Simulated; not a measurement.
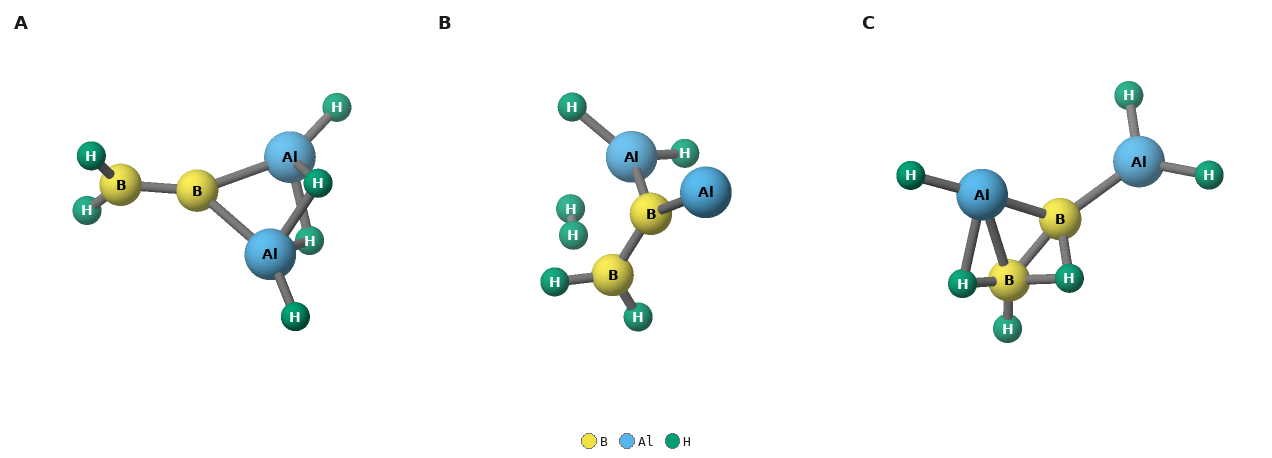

3 stationary structures of one formula. Geometries: PBE-D4/def2-SVP. Electronic energies: PBE-D4/def2-SVP, without zero-point energy. No frequency run is at hand to confirm each as a minimum. Each is one conformer, not always the lowest.

Which structure is the most stable?

C is lowest; A lies 6.1 kcal/mol above it, B lies 40.1 kcal/mol above it.

Timing: 3 timed runs behind this (inputs of 10 atoms) took 15 to 47 s of wall time each, on 2 threads of Arm Neoverse V1. The hosts were shared, so the times are rough. The program was a development build.
